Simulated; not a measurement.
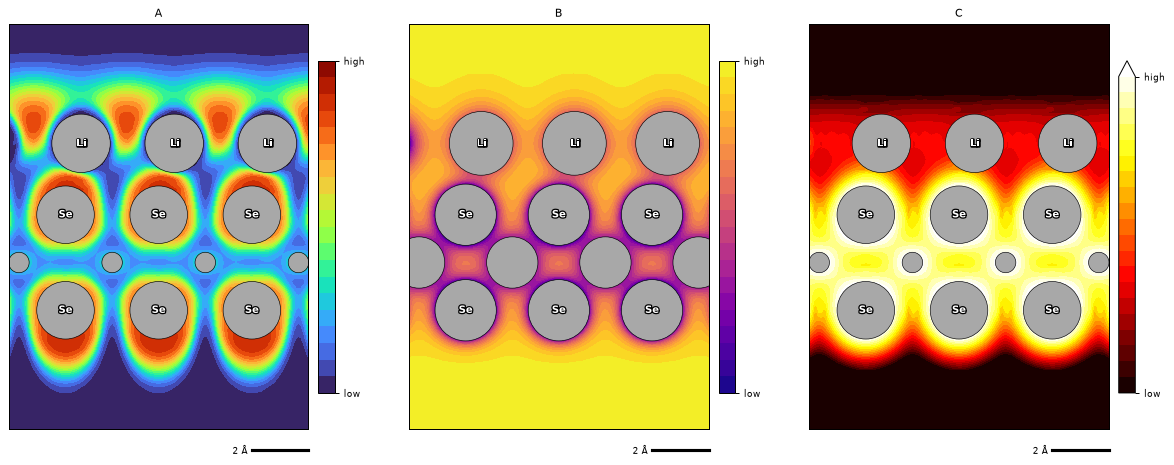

LiWSe$_{2}$ (slab): 3 fields on the (100) plane of the calculation cell, a cut from vacuum to vacuum, with unlabelled colour scales. Grey discs cover the atomic cores.

A point of a scan over the structure, not its minimum; PAW files of the earlier set (soft_1); the program warned that a starting moment wasn't kept; spin-polarised, but the moments vanished.

The calculation used DFT PBE+D3(BJ), scalar-relativistic, plane waves, PAW.

Q: The panels show electron localisation function, electrostatic potential energy of an electron and valence pseudo-density in some order. Assign them.

A: Panel A: electron localisation function. Panel B: electrostatic potential energy of an electron (low next to the atoms, rising into the space between them). Panel C: valence pseudo-density. From the grid: Li–Se (2.58 Å): ρ is about 0.26 e/Å³ halfway; the ELF is about 0.85 at the midpoint.

Cost: the PBE+D3(BJ) relaxation behind this (4 atoms in its input) needed 2.4 min (wall time) on one thread of Arm Neoverse V2, with a peak memory of 0.63 GiB. The host was shared with other jobs. The program was a development build.
